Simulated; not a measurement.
## SnO2 monolayer (2H): following an unstable mode

Aim: this structure of SnO2 monolayer (2H) is to be tested for unstable modes, and one is followed downhill.

Main program and level: unnamed code; DFT PBE, scalar-relativistic, plane waves, PAW.

### Step 1. The structure

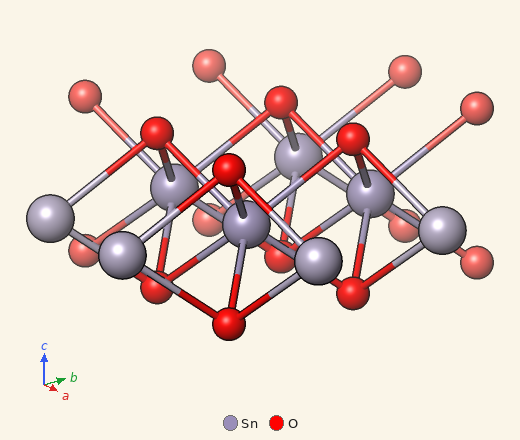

The cell as given, slightly off an axis (tin purple, oxygen red). 2×2×1 cells are drawn. Some periodic images of atoms are drawn too.

The cell holds 3 atoms: 1 Sn and 2 O. Cell: a = 3.102 Å, b = 3.102 Å, c = 28.700 Å, α = 90.0°, β = 90.0°, γ = 120.0°. Vacuum lies along c.

### Step 2. Phonons on a q mesh

The cell comes from relaxations at this level that are not shown. Stability and thermal properties need the whole zone. Linear response on a 6×6×1 q mesh gives force constants as far as a supercell of that size would, and the tensors from the zone-centre run are typed in so that the long-range dipole term is interpolated apart.

File input.yaml:

```yaml
crystal:
  lattice:
    - [3.1019443762, 0.0, 0.0]
    - [-1.5509721881, 2.6863626309, 0.0]
    - [0.0, 0.0, 28.7]
  atoms:
    - { symbol: Sn, position: [0.3333333333, 0.6666666667, 0.3484320557] }
    - { symbol: O, position: [0.6666666667, 0.3333333333, 0.3913020119] }
    - { symbol: O, position: [0.6666666667, 0.3333333333, 0.3055620995] }
  periodic: [true, true, false]
kpoints:
  mp_grid: { grid: [12, 12, 1] }
hamiltonian:
  xc: pbe
scf:
  occupations: { method: fixed }
output:
  eigenvalues: true
phonons:
  method: dfpt
  qmesh: [6, 6, 1]
  temperatures: { t_max: 1000, t_step: 50 }
  qpath:
    path:
      - [0.0, 0.0, 0.0]
      - [0.5, 0.0, 0.0]
      - [0.33333333, 0.33333333, 0.0]
      - [0.0, 0.0, 0.0]
    npoints: 10
  isolated: true
  non_analytic_term:
    high_frequency_dielectric_tensor: [[1.8303, 0.0, 0.0], [0.0, 1.8303, 0.0], [0.0, 0.0, 1.1202]]
    born_effective_charges:
      - { species: Sn, tensor: [[4.1734, 0.0, 0.0], [0.0, 4.1734, 0.0], [0.0, 0.0, 0.5505]] }
      - { species: O, tensor: [[-2.0867, 0.0, 0.0], [0.0, -2.0867, 0.0], [0.0, 0.0, -0.2752]] }
      - { species: O, tensor: [[-2.0867, 0.0, 0.0], [0.0, -2.0867, 0.0], [0.0, 0.0, -0.2752]] }
    source: "zone-centre run at this cell"
```

The run is started by

```bash
> dft run input.yaml --threads 4 --pin off --max-ram 14336MiB --backend cpu --events-out ev --progress --plain --runs-dir out
```

Numbers of over 12 decimals in the logs are rounded to 6 here.

The program printed:

```text
Warning: phonons: the dynamical matrix that this run interpolates holds no multipole term above the dipole-dipole one, and a site of this crystal is no centre of inversion, so its interpolated transverse optical and acoustic branches and sound speeds can stay off near Gamma, and the density of states and the thermodynamics with them. What a run solves at a wave vector of phonons.qpoints, Gamma apart, where the deck admits one, is free of this, and under fd what a larger phonons.supercell samples
Warning: crystal.symmetry: narrowed to the stabiliser of the run's FFT grids — unitary ops 12 → 6. A phonons.method: dfpt run fills in the rows of the dynamical matrix that it does not solve by its symmetry operations, which is exact only for operations that map its FFT grids onto themselves: filled in by any other, the frequencies could depend on the order in which like atoms are typed, or, by more than the grids' own error, on where the crystal sits among the grids' points. Excluded: 6 operations. The run can therefore solve more perturbations, solve them on more k-points, or both, and cost more. [rest of the remark cut]
Engine: dft, aarch64-unknown-linux-gnu
Pseudopotentials: kind: paw
Pseudopotential: Sn, paw, valence charge 14, recommended cutoff 420 eV (normal), Sn.paw
Pseudopotential: O, paw, valence charge 6, recommended cutoff 420 eV (normal), O.paw
Functional definition: PBE
  parameter kappa = 0.804
  parameter beta = 0.066725
  exchange = pbe_x(kappa = kappa, mu = beta*pi^2/3)
  correlation = pbe_c(beta = beta)
Crystal: 3 atoms, lattice volume = 239.156 Å³
Basis set: ecut = 420 eV, 4631 PW (Γ), exchange–correlation on 48×48×384 points (8 copies of the dense FFT grid, shifted against one another)
Bands: 17, of which v1, the nominal top of the filled ones, is band 13 counted from 1 (12 counted from 0)
Symmetry: 12 space group operations
k-points: 19 of 144 (irreducible under 6 space group operations, time reversal used)
Non-local potential: Sn, projectors of the file, l = 0: 2, l = 1: 2, l = 2: 2, l = 3: 2
Non-local potential: O, projectors of the file, l = 0: 2, l = 1: 2, l = 2: 1
PAW form: soft (Blöchl's): semilocal exchange-correlation on the pseudo side does not see the compensation charge
PAW one-centre angular grid: Sn, 590 points (default); XC on 64 Gauss nodes
PAW one-centre angular grid: O, 110 points (default); XC on 64 Gauss nodes
Initial density: superposition of atomic densities (neutral atoms: chi_scale 0, normalization atom), corrected by the library's trained network
Initial wavefunctions: pseudopotential atomic-orbital guess
Functional: x = pbe(κ = 0.804, μ = 0.219515), c = pbe(β = 0.066725)
SCF iter   1: F=—  HF=-7157.063320 eV  |F-HF|=—  |Δ(HF+E_count)|=         —  Δρ=2.42e-3  dr2=1.04e-2  ethr=1.77e-3  ⟨swp⟩=7.6  Hψ=2064  notcnv=0  defer=37
preconditioner: auto → none  [insulator: Δε(μ)=0.635 eV  Ē_g=18.644 eV  n_scr=16 (ndim 8)  ℏωp=12.2 eV  f_vac=0.812  ε∞_Penn≈1.4]
SCF iter   2: F=—  HF=-7157.060950 eV  |F-HF|=—  |Δ(HF+E_count)|=   2.37e-3  Δρ=1.37e-3  dr2=2.51e-3  ethr=4.01e-5  ⟨swp⟩=4.1  Hψ=1053  notcnv=0  defer=38
SCF iter   3: F=—  HF=-7157.060497 eV  |F-HF|=—  |Δ(HF+E_count)|=   4.53e-4  Δρ=6.09e-4  dr2=6.46e-4  ethr=9.65e-6  ⟨swp⟩=3.8  Hψ=715  notcnv=0  defer=38
SCF iter   4: F=—  HF=-7157.060432 eV  |F-HF|=—  |Δ(HF+E_count)|=   6.52e-5  Δρ=2.42e-4  dr2=8.94e-5  ethr=2.49e-6  ⟨swp⟩=2.8  Hψ=599  notcnv=0  defer=38
SCF iter   5: F=—  HF=-7157.060426 eV  |F-HF|=—  |Δ(HF+E_count)|=   5.84e-6  Δρ=6.27e-5  dr2=6.24e-6  ethr=3.44e-7  ⟨swp⟩=3.4  Hψ=656  notcnv=0  defer=38
SCF iter   6: F=—  HF=-7157.060438 eV  |F-HF|=—  |Δ(HF+E_count)|=   1.19e-5  Δρ=1.38e-5  dr2=3.40e-7  ethr=2.40e-8  ⟨swp⟩=3.4  Hψ=805  notcnv=0  defer=38
SCF iter   7: F=—  HF=-7157.060494 eV  |F-HF|=—  |Δ(HF+E_count)|=   5.55e-5  Δρ=3.56e-6  dr2=2.13e-8  ethr=1.31e-9  ⟨swp⟩=3.1  Hψ=707  notcnv=0  defer=38
SCF iter   8: F=—  HF=-7157.060494 eV  |F-HF|=—  |Δ(HF+E_count)|=   1.42e-7  Δρ=7.43e-7  dr2=8.15e-10  ethr=8.19e-11  ⟨swp⟩=3.4  Hψ=809  notcnv=0  defer=38
SCF iter   9: F=—  HF=-7157.060494 eV  |F-HF|=—  |Δ(HF+E_count)|=  2.72e-10  Δρ=8.29e-8  dr2=1.99e-11  ethr=3.13e-12  ⟨swp⟩=3.1  Hψ=747  notcnv=0  defer=38
SCF iter  10: F=-7157.060494 eV  HF=-7157.060494 eV  |F-HF|=1.82e-11  |Δ(HF+E_count)|=  3.18e-11  Δρ=1.44e-8  dr2=3.27e-13  ethr=1.00e-12  ⟨swp⟩=22.5  Hψ=3482  notcnv=0
SCF 1 converged in 10 iterations: F = -7157.060494 eV  dr2 = 3.27e-13
  greatest PAW one-centre occupation: 0.994 electrons in one spin orbital (limit 2), on the Sn atom at site 0 (counted from 0), in its partial waves of l = 2
NSCF: frozen V_eff on 19 k-points
NSCF: frozen V_eff on 43 k-points
DFPT response loops at q = (0, 0, 0) (fractional): preconditioner auto → none (the input reference at scf.mixing.eps_inf says where Resta's filter doesn't serve); β = 0.50; Broyden in place of MSR1
NSCF: frozen V_eff on 156 k-points
DFPT response loops at q = (0, 0.166667, 0) (fractional): mixed as the last ones told, above
NSCF: frozen V_eff on 156 k-points
DFPT response loops at q = (0, 0.333333, 0) (fractional): mixed as the last ones told, above
NSCF: frozen V_eff on 86 k-points
DFPT response loops at q = (0, -0.5, 0) (fractional): mixed as the last ones told, above
NSCF: frozen V_eff on 288 k-points
DFPT response loops at q = (0.166667, 0.166667, 0) (fractional): mixed as the last ones told, above
NSCF: frozen V_eff on 288 k-points
DFPT response loops at q = (0.166667, 0.333333, 0) (fractional): mixed as the last ones told, above
NSCF: frozen V_eff on 156 k-points
DFPT response loops at q = (0.333333, 0.333333, 0) (fractional): mixed as the last ones told, above
SCF converged after 10 iterations
Free energy (F): -7157.060494 eV
Harris-Foulkes:  -7157.060494 eV  (|F-HF|=1.82e-11)
Internal energy: -7157.060494 eV  (E = F + TS)
E sigma→0 (E₀):  -7157.060494 eV
Fermi energy:    -8.450400 eV
--- Per-component energies (eV) ---
  E_band       = -525.966978
  E_kinetic    = 535.434211
  E_local      = -45915.352953  (includes V_loc(G=0)·N_el)
  E_nonlocal   = 66.036319
  E_hartree    = 22753.951921
  E_xc         = -527.015345
  E_vxc        = -281.025213  (∫ρ·V_xc dr)
  E_paw        = -4460.100876  (= ΣΔE_a)
  E_vpaw       = -438.967893  (= ΣTr[D̂ρ^β])
  E_aug_tail   = 0.004663  (compensation charges beyond the density's cutoff)
  E_ewald      = 20389.981567
  E_smearing   = -0.000000  (= −TS)
  E_closure    = 0.000000  (closes the sum)
  Σ components = -7157.060494   (vs F -7157.060494, Δ=0.00e0)
--- Band table (eV; the first three rows and the last of 19) ---
  k-point 0: bands = [... 9 lower, -9.8227, -9.2633, -9.2633, -9.1250, -7.7997, -2.7628, -0.3454, -0.1089]
  k-point 1: bands = [... 9 lower, -9.9161, -9.5296, -9.2754, -9.0819, -7.3833, -2.4278, -0.2229, 0.0345]
  k-point 2: bands = [... 9 lower, -10.1649, -10.1559, -9.3080, -8.9735, -6.6191, -1.6033, -0.1670, 0.2775]
  k-point 18: bands = [... 9 lower, -11.6904, -11.4618, -10.3736, -8.4504, -3.8004, -3.6228, 1.2359, 1.9027]
--- Phonons (Γ-DFPT): 6 representative perturbations + reference (Σ response iterations 26) ---
  ASR residual: 3.437e-5 → 0.000e0 eV/Å²; symmetrization residual: 3.582e-6 eV/Å²
  The last average, over the group as it would stand without the narrowing to the FFT grids, took up to 4.526e-7 eV/Å² of the zone centre's force constants
  ASR residual per site (eV/Å²): 3.44e-5 1.16e-5 2.36e-5
  Γ frequencies (cm⁻¹): -74.79 -74.79 0.00 0.00 0.00 323.57 323.57 512.87 618.95
--- Phonons (arbitrary-q DFPT): 7 irreducible q on the 6×6×1 mesh ---
  q = [0.0000, 0.0000, 0.0000] (star 1, of the zone-centre solve; hermiticity 2.94e-7, symmetrization 3.80e-12, taken by the last average 1.86e-8): -74.79 -74.79 -0.00 0.00 0.00 323.57 323.57 512.87 618.95
  q = [0.0000, 0.1667, 0.0000] (star 6, 9 solved perturbations on 78 of 144 k-point pairs; hermiticity 3.34e-7, symmetrization 2.31e-11, taken by the last average 1.05e-7): 3.25 73.20 79.53 142.67 200.51 331.27 475.95 478.31 617.86
  q = [0.0000, 0.3333, 0.0000] (star 6, 9 solved perturbations on 78 of 144 k-point pairs; hermiticity 3.58e-7, symmetrization 1.86e-11, taken by the last average 4.78e-8): 35.42 131.19 157.52 255.46 322.56 343.78 430.33 468.05 615.95
  q = [0.0000, -0.5000, 0.0000] (star 3, 9 solved perturbations on 43 of 144 k-point pairs; hermiticity 2.79e-7, symmetrization 1.72e-11, taken by the last average 2.80e-8): 51.55 148.56 183.11 303.61 348.97 364.80 401.64 454.77 614.74
  q = [0.1667, 0.1667, 0.0000] (star 6, 6 solved perturbations in 666 linear systems a pass and spin channel, the states on 144 of 144 k-point pairs; hermiticity 4.79e-7, symmetrization 7.80e-11, taken by the last average 6.31e-8): 22.13 139.05 174.47 217.85 289.72 352.09 442.58 470.61 616.39
  q = [0.1667, 0.3333, 0.0000] (star 12, 9 solved perturbations on 144 of 144 k-point pairs: no pair is spared here; hermiticity 2.95e-7, symmetrization 0.00e0, taken by the last average 5.61e-8): 47.76 180.51 238.95 276.75 344.83 376.29 405.52 450.32 614.50
  q = [0.3333, 0.3333, 0.0000] (star 2, 6 solved perturbations in 327 linear systems a pass and spin channel, the states on 78 of 144 k-point pairs; hermiticity 4.94e-7, symmetrization 6.23e-8, taken by the last average 1.42e-7): 55.09 228.28 263.47 316.57 322.84 392.38 416.22 422.81 613.59
  sum rule: each row above includes the acoustic sum rule's correction from the zone centre's row sums; it moved no ω² by more than (0.63 cm⁻¹)²
  mesh force constants: q→R imaginary residual 4.39e-19; ASR residual 3.437e-5 → 0.000e0 eV/Å²; symmetrization residual 3.197e-14 eV/Å²
  interpolated dispersion: 31 rows × 9 modes
  density of states and harmonic sums: on the 24×24×1 q-mesh, interpolated from the force constants of a 6×6×1 supercell (with the dipole–dipole term of supplied tensors)
  largest difference from the sums on the solved wave vectors: F 2.93e-2 eV, S 3.24e-5 and C_V 3.53e-6 eV/K
  zero-point energy: 0.170725 eV/cell   skipped modes (ω ≤ 0): 17, of them read as no rigid motion or as one in doubt: 14 (1.701e-1 modes/cell left out, lowest -74.79 cm⁻¹)   left out of the sums: 1.95e-2 of the cell's modes: C_V's classical limit lies that fraction below 3 k_B per atom; for a crystal, a wire or a layer, F and S can be off by more, and a phonons.interpolated_qmesh denser along its periods is the remedy for the sampling
```

Wall time 8.4 min (4 threads of Arm Neoverse V1, shared host); peak memory 1.7 GiB; 33 min of CPU time.

This step gave:

```yaml
gap_on_the_k_mesh: 0.6507 eV
sum_rule_residual_before_enforcement: 3.44e-5 eV/Å²
lowest_frequency_on_the_path: -74.79 cm⁻¹
point_group: -6m2
highest_frequency_on_the_path_or_at_a_solved_wavevector: 619 cm⁻¹
area_per_atom: 2.778 Å²
highest_optical_mode_at_the_zone_centre_no_lo_to_term: 619.0 cm⁻¹
lowest_optical_zone_centre_mode: -74.79 cm⁻¹
lowest_mode_on_the_q_mesh_acoustic_modes_at_gamma_apart: -74.79 cm⁻¹
```

Frequencies (cm⁻¹) solved at each irreducible wavevector; negative means imaginary. Frequencies by wavevector, by row:

| q in reciprocal lattice units | star | mode 1 | mode 2 | mode 3 | mode 4 | mode 5 | mode 6 | mode 7 | mode 8 | mode 9 |
| --- | --- | --- | --- | --- | --- | --- | --- | --- | --- | --- |
| 0 0 0 | 1 | -74.8 | -74.8 | 0 | 0 | 0 | 323.6 | 323.6 | 512.9 | 619 |
| 0 0.1667 0 | 6 | 3.2 | 73.2 | 79.5 | 142.7 | 200.5 | 331.3 | 475.9 | 478.3 | 617.9 |
| 0 0.3333 0 | 6 | 35.4 | 131.2 | 157.5 | 255.5 | 322.6 | 343.8 | 430.3 | 468.1 | 616 |
| 0 -0.5 0 | 3 | 51.5 | 148.6 | 183.1 | 303.6 | 349 | 364.8 | 401.6 | 454.8 | 614.7 |
| 0.1667 0.1667 0 | 6 | 22.1 | 139.1 | 174.5 | 217.8 | 289.7 | 352.1 | 442.6 | 470.6 | 616.4 |
| 0.1667 0.3333 0 | 12 | 47.8 | 180.5 | 238.9 | 276.8 | 344.8 | 376.3 | 405.5 | 450.3 | 614.5 |
| 0.3333 0.3333 0 | 2 | 55.1 | 228.3 | 263.5 | 316.6 | 322.8 | 392.4 | 416.2 | 422.8 | 613.6 |

Interpolated from a 6×6×1 q mesh, with the LO-TO term (at Γ the limit along the path; where Γ stands inside the path, tables give the limit on arrival). The phonon branches at the labelled points (cm⁻¹):

```csv
point,branch 1,branch 2,branch 3,branch 4,branch 5,branch 6,branch 7,branch 8,branch 9
Γ,-75,-75,0,0,0,324,324,513,619
M,52,149,183,304,349,365,402,455,615
K,55,228,264,317,323,392,416,423,614
Γ,-75,-75,0,0,0,324,324,513,619
```

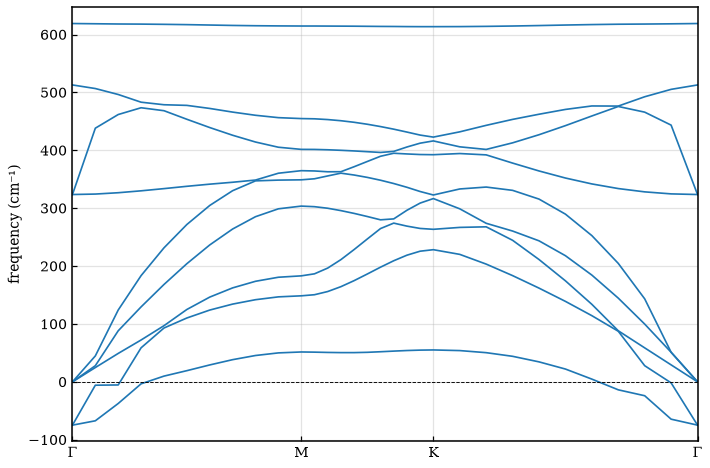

Phonon branches along the path.

Symmetry leaves 7 wavevectors to solve. The lowest mode among them, the acoustic zeros apart, lies at Γ and is imaginary, 74.8i cm⁻¹, so the energy falls along it.

### Step 3. The mode frozen in, largest atomic shift 0 Å

The mode followed lies at Γ with frequency 74.8i cm⁻¹ and is 2-fold degenerate, the softest among the wavevectors solved. At small amplitude the distorted cell has space group no. 1 by a symmetry search on the positions. The undistorted cell that holds it gives the zero of energy on the same k mesh.

input.yaml, the sections that differ from step 2:

```yaml
scf:
  occupations: { method: gaussian, width: 0.02 }
output:
  forces: true
  stress: true
  eigenvalues: true
# crystal, kpoints, hamiltonian: as in step 2
# phonons: removed
```

The program printed:

```text
[...]
Crystal: 3 atoms, lattice volume = 239.156 Å³
Basis set: ecut = 420 eV, 4631 PW (Γ), exchange–correlation on 48×48×384 points (8 copies of the dense FFT grid, shifted against one another)
Bands: 17, of which v1, the nominal top of the filled ones, is band 13 counted from 1 (12 counted from 0)
Symmetry: 12 space group operations
[...]
--- Band table (eV; the first three rows and the last of 19) ---
  k-point 0: bands = [... 9 lower, -9.8227, -9.2633, -9.2633, -9.1250, -7.7997, -2.7627, -0.3441, -0.1070]
  k-point 1: bands = [... 9 lower, -9.9160, -9.5296, -9.2754, -9.0818, -7.3833, -2.4278, -0.2216, 0.0364]
  k-point 2: bands = [... 9 lower, -10.1649, -10.1558, -9.3079, -8.9734, -6.6191, -1.6033, -0.1668, 0.2786]
  k-point 18: bands = [... 9 lower, -11.6904, -11.4618, -10.3736, -8.4504, -3.8004, -3.6227, 1.2359, 1.9028]
[key lines of the parts left out:]
SCF converged after 8 iterations
Free energy (F): -7157.060494 eV
Fermi energy:    -8.124810 eV
P = ½ c Tr σ = -0.0003 N/m
```

Elapsed: 2.7 s, on 4 threads; peak memory 0.47 GiB.

Numbers from this step:

- energy from the undistorted cell: 0 meV/atom

### Step 4. The mode frozen in, largest atomic shift 0.08 Å

The atoms are moved along the unstable eigenvector, the largest shift by 0.08 Å, with the cell fixed.

input.yaml, the sections that differ from step 3:

```yaml
crystal:
  lattice:
    - [3.1019443762, 0.0, 0.0]
    - [-1.5509721881, 2.6863626309, 0.0]
    - [0.0, 0.0, 28.7]
  atoms:
    - { symbol: Sn, position: [0.3333333333, 0.6666666667, 0.3484320557] }
    - { symbol: O, position: [0.670774013, 0.360930804, 0.3913020119] }
    - { symbol: O, position: [0.6625593203, 0.3057358627, 0.3055620995] }
  periodic: [true, true, false]
# kpoints, hamiltonian, scf, output: as in step 3
```

The program printed:

```text
[...]
Crystal: 3 atoms, lattice volume = 239.156 Å³
Basis set: ecut = 420 eV, 4631 PW (Γ), exchange–correlation on 48×48×384 points (8 copies of the dense FFT grid, shifted against one another)
Bands: 17, of which v1, the nominal top of the filled ones, is band 13 counted from 1 (12 counted from 0)
Symmetry: 1 space group operations
[...]
k-points: 74 of 144 (time reversal used)
[...]
--- Band table (eV; the first three rows and the last of 74) ---
  k-point 0: bands = [... 9 lower, -9.8272, -9.2726, -9.2639, -9.1097, -7.7637, -2.7675, -0.3434, -0.1133]
  k-point 1: bands = [... 9 lower, -9.9230, -9.5305, -9.2766, -9.0763, -7.3545, -2.4326, -0.2205, 0.0291]
  k-point 2: bands = [... 9 lower, -10.1992, -10.1181, -9.3086, -8.9761, -6.5972, -1.6105, -0.1416, 0.2798]
  k-point 73: bands = [... 9 lower, -11.8064, -11.0964, -9.4456, -8.5301, -4.6790, -4.0053, 0.8354, 2.2053]
[key lines of the parts left out:]
SCF converged after 10 iterations
Free energy (F): -7157.061925 eV
Fermi energy:    -8.115390 eV
P = ½ c Tr σ = 0.3105 N/m
```

It took 10 s on 4 threads; peak memory 0.63 GiB.

Numbers from this step:

- gap on the k-mesh: 0.7039 eV
- energy from the undistorted cell: -0.477 meV/atom

The energy, extrapolated to zero smearing, is -0.48 meV/atom against the undistorted cell.

### Step 5. Energy along the mode, all amplitudes (two of the runs are shown above)

An imaginary frequency means negative curvature, so the energy should fall and then rise again as anharmonic terms take over.

Numbers from this step:

| Item | Value |
| --- | --- |
| depth at the lowest point sampled | 0.477 meV/atom |
| largest atomic shift at that point | 0.08 Å |

Table of energy from the parent by largest atomic shift:

```csv
largest atomic shift (Å),energy from the parent (meV/atom)
0.0000,0
0.0400,-0.161
0.0800,-0.477
0.1400,-0.101
0.2200,6.49
```

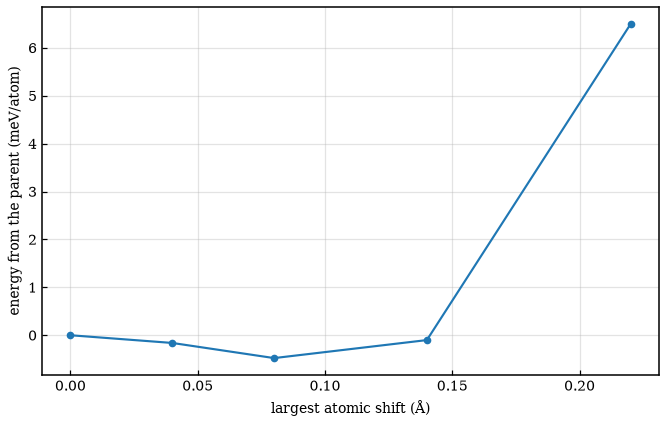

Energy from the parent, plotted against largest atomic shift.

Displacement at unit largest shift by atom:

```csv
atom,x (Å),y (Å),z (Å),size
Sn1,0.00,0.00,0.00,0.00
O2,-0.38,0.93,0.00,1.00
O3,0.38,-0.93,0.00,1.00
```

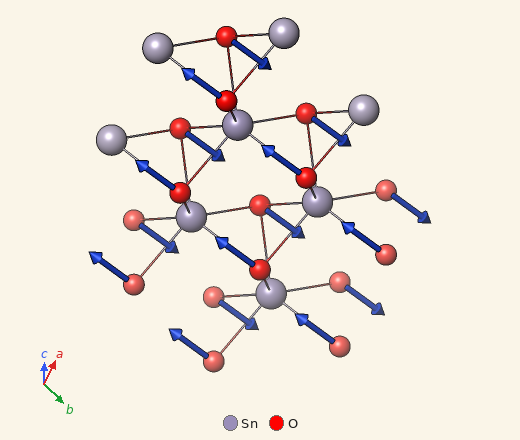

Displacement at unit largest shift as arrows, the longest 1.00 Å. 2×2×1 cells are drawn. Some periodic images of atoms are drawn too.

The lowest of the steps tried is at 0.08 Å, 0.477 meV/atom below the parent; the bottom of the well need not coincide with a step.

[end of part 1 of 3]

[Logs are printed without paths, hosts, clocks, repeated set-up lines and the standing remarks that a program may print on its own settings, such as how far it seeks lower states.]

[Hosts, paths, dates, database ids (printed as entryN), source tags and the programs' standing remarks are cut or masked in the printed files.]
